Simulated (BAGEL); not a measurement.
# HF/STO-3G (density fitting with qzvpp-jkfit) run of CH3BF2O (SMILES OCB(F)F)

Aim: the energy change on altering one bond length of CH3BF2O at HF/STO-3G (density fitting with qzvpp-jkfit), from 2 runs. 

The results are computed with BAGEL 1.2.2.

### Step 1. The structure to begin with

The species is CH3BF2O (8 atoms), meant as a singlet with charge 0. SMILES: `OCB(F)F`. The shape is that of a GFN2-xTB optimisation. This is one conformer, not always the lowest.

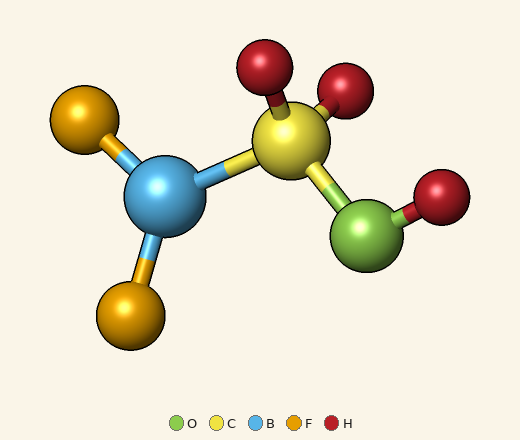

Viewed from a chosen angle; oxygen green, carbon yellow, boron blue, fluorine amber, hydrogen red.

### Step 2. A single-point energy at HF/STO-3G (density fitting with qzvpp-jkfit)

input.json reads:

```json
{ "bagel": [

{
  "title": "molecule",
  "basis": "sto-3g",
  "df_basis": "qzvpp-jkfit",
  "angstrom": "true",
  "geometry": [
    { "atom": "O", "xyz": [      -1.194280,      -0.826910,       0.363320 ] },
    { "atom": "C", "xyz": [      -0.272510,       0.244210,       0.281950 ] },
    { "atom": "B", "xyz": [       0.974390,      -0.093080,      -0.646240 ] },
    { "atom": "F", "xyz": [       1.926320,       0.802610,      -0.822780 ] },
    { "atom": "F", "xyz": [       1.159350,      -1.215560,      -1.289860 ] },
    { "atom": "H", "xyz": [      -1.925690,      -0.571930,       0.936870 ] },
    { "atom": "H", "xyz": [      -0.765780,       1.149030,      -0.107450 ] },
    { "atom": "H", "xyz": [       0.098190,       0.511620,       1.284190 ] }
  ]
},

{
  "title": "hf"
},

{
  "title": "print",
  "file": "orbitals.molden",
  "orbitals": "true"
}

]}
```

The run is started by

```
$ BAGEL_NUM_THREADS=1 BAGEL input.json > input.out
```

Standard output:

```text
* using 1 threads per process

  ===============================================================
  ===============================================================

  *** Geometry ***

  { "atom" : "O", "xyz" : [     -2.256862,     -1.562633,      0.686575 ] },
  { "atom" : "C", "xyz" : [     -0.514969,      0.461490,      0.532808 ] },
  { "atom" : "B", "xyz" : [      1.841330,     -0.175896,     -1.221217 ] },
  { "atom" : "F", "xyz" : [      3.640217,      1.516713,     -1.554829 ] },
  { "atom" : "F", "xyz" : [      2.190854,     -2.297075,     -2.437482 ] },
  { "atom" : "H", "xyz" : [     -3.639027,     -1.080791,      1.770428 ] },
  { "atom" : "H", "xyz" : [     -1.447114,      2.171352,     -0.203051 ] },
  { "atom" : "H", "xyz" : [      0.185552,      0.966822,      2.426767 ] },

  Number of auxiliary basis functions:      435

  Since a DF basis is specified, we compute 2- and 3-index integrals:
    o Being stored without compression. Storage requirement is 0.003 GB

  Number of basis functions:       28
  Number of electrons      :       40

    * METHOD: MOLECULE                             0.13

  *** RHF ***

  === Nuclear Repulsion ===
   166.2669820064

      * DIIS with orbital gradients will be used.

  === RHF iteration (sto-3g) ===
      0       -333.41833504          0.02335119           0.02
      1       -333.54111100          0.00609021           0.01
      2       -333.54911297          0.00102789           0.01
      3       -333.54953118          0.00012658           0.01
      4       -333.54953777          0.00003270           0.02
      5       -333.54953827          0.00000750           0.02
      6       -333.54953830          0.00000216           0.02
      7       -333.54953830          0.00000055           0.02
      8       -333.54953830          0.00000008           0.02
      9       -333.54953830          0.00000002           0.01
     10       -333.54953830          0.00000001           0.01
    * SCF iteration converged.

    * Permanent dipole moment:
           (    0.276930,    -0.519280,    -0.416431) a.u.

    * METHOD: HF                                   0.24

    * METHOD: PRINT                                0.00

  ===============================================================
```

Run time: 0.55 s. Hardware: 1 thread of Arm Neoverse V2, shared host.

### Step 3. The distorted shape

input.json reads:

```json
{ "bagel": [

{
  "title": "molecule",
  "basis": "sto-3g",
  "df_basis": "qzvpp-jkfit",
  "angstrom": true,
  "geometry": [
    { "atom": "O", "xyz": [      -1.305485,      -0.907129,       0.062661 ] },
    { "atom": "C", "xyz": [      -0.383715,       0.163991,      -0.018709 ] },
    { "atom": "B", "xyz": [       0.863185,      -0.173299,      -0.946899 ] },
    { "atom": "F", "xyz": [       1.815115,       0.722391,      -1.123439 ] },
    { "atom": "F", "xyz": [       1.048145,      -1.295779,      -1.590519 ] },
    { "atom": "H", "xyz": [      -2.036895,      -0.652149,       0.636211 ] },
    { "atom": "H", "xyz": [      -0.876985,       1.068811,      -0.408109 ] },
    { "atom": "H", "xyz": [       0.098190,       0.511620,       1.284190 ] }
  ]
},

{
  "title": "hf"
},

{
  "title": "print",
  "file": "orbitals.molden",
  "orbitals": true
}

]}
```

The run is started by

```
$ BAGEL_NUM_THREADS=1 BAGEL input.json > input.out
```

Standard output:

```text
* using 1 threads per process

  ===============================================================
  ===============================================================

  *** Geometry ***

  { "atom" : "O", "xyz" : [     -2.467009,     -1.714225,      0.118412 ] },
  { "atom" : "C", "xyz" : [     -0.725116,      0.309898,     -0.035355 ] },
  { "atom" : "B", "xyz" : [      1.631183,     -0.327488,     -1.789380 ] },
  { "atom" : "F", "xyz" : [      3.430070,      1.365121,     -2.122992 ] },
  { "atom" : "F", "xyz" : [      1.980707,     -2.448667,     -3.005645 ] },
  { "atom" : "H", "xyz" : [     -3.849174,     -1.232383,      1.202265 ] },
  { "atom" : "H", "xyz" : [     -1.657261,      2.019760,     -0.771214 ] },
  { "atom" : "H", "xyz" : [      0.185552,      0.966822,      2.426767 ] },

  Number of auxiliary basis functions:      435

  Since a DF basis is specified, we compute 2- and 3-index integrals:
    o Being stored without compression. Storage requirement is 0.003 GB

  Number of basis functions:       28
  Number of electrons      :       40

    * METHOD: MOLECULE                             0.13

  *** RHF ***

  === Nuclear Repulsion ===
   164.9963165537

      * DIIS with orbital gradients will be used.

  === RHF iteration (sto-3g) ===
      0       -333.35923942          0.02383717           0.02
      1       -333.48361143          0.00704568           0.01
      2       -333.49393189          0.00120113           0.01
      3       -333.49450267          0.00021195           0.02
      4       -333.49451835          0.00004815           0.02
      5       -333.49451941          0.00001011           0.02
      6       -333.49451946          0.00000270           0.02
      7       -333.49451946          0.00000074           0.02
      8       -333.49451946          0.00000016           0.01
      9       -333.49451946          0.00000005           0.01
     10       -333.49451946          0.00000002           0.01
     11       -333.49451946          0.00000000           0.02
    * SCF iteration converged.

    * Permanent dipole moment:
           (    0.343445,    -0.482219,    -0.345018) a.u.

    * METHOD: HF                                   0.26

    * METHOD: PRINT                                0.00

  ===============================================================
```

Run time: 0.55 s. Hardware: 1 thread of Arm Neoverse V2, shared host.

### Step 4. Summary of results

Level: HF/STO-3G (density fitting with qzvpp-jkfit).

| quantity | value |
| --- | --- |
| first shape: total energy | -333.54954 Eh |
| first shape: dipole moment | 1.83 D |
| first shape: HOMO energy | -9.64 eV |
| first shape: LUMO energy | 8.58 eV |
| first shape: HOMO–LUMO gap | 18.22 eV |
| distorted shape: total energy | -333.49452 Eh |
| distorted shape: dipole moment | 1.74 D |
| distorted shape: HOMO energy | -9.21 eV |
| distorted shape: LUMO energy | 8.14 eV |
| distorted shape: HOMO–LUMO gap | 17.35 eV |
| energy change with the C2–H8 bond stretched from 1.102 to 1.432 Å | 1.497 eV |

In words: With the C2–H8 bond stretched from 1.102 to 1.432 Å the energy rises by 1.50 eV (35 kcal/mol). The first shape isn't relaxed at this level, so the change isn't measured from a minimum. The minimal basis adds a large error of its own.
